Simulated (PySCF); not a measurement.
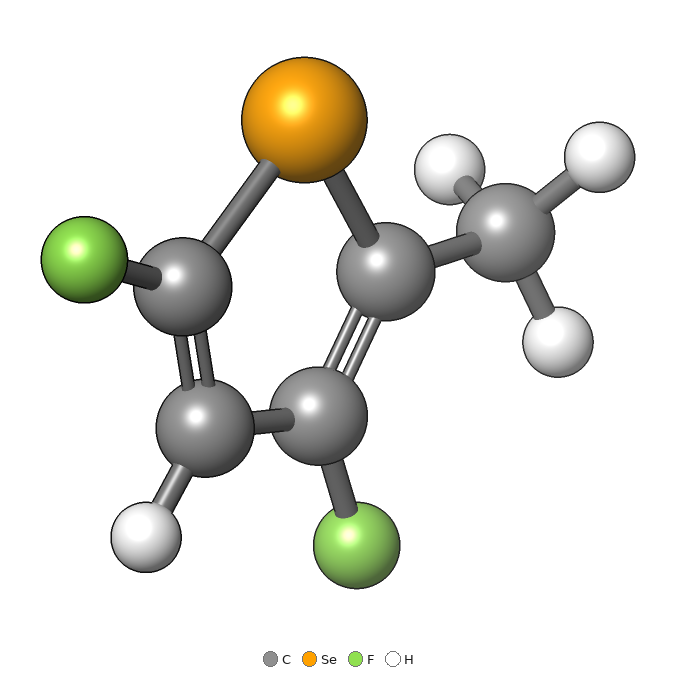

The geometry was computed by an optimisation with GFN2-xTB. No frequency run is at hand to confirm it as a minimum. Properties computed with B3LYP/pcJ-1 (pcSseg-1 on Se), gas phase (PySCF 2.14.0).

What is the LUMO energy (Kohn–Sham orbital)?

Answer. −0.84 eV.

Estimate the HOMO energy (Kohn–Sham orbital).

Answer. −6.39 eV.

What is the dipole moment?

Answer. 1.33 D.

The geometry is semi-empirical. Around Se such bond lengths and angles can be off by a tenth of an ångström or more and by several degrees, and values that hang on the shape move with them.

Time and hardware: the PySCF run behind this (12 atoms in its input) took 82 s on one thread (processor not recorded).
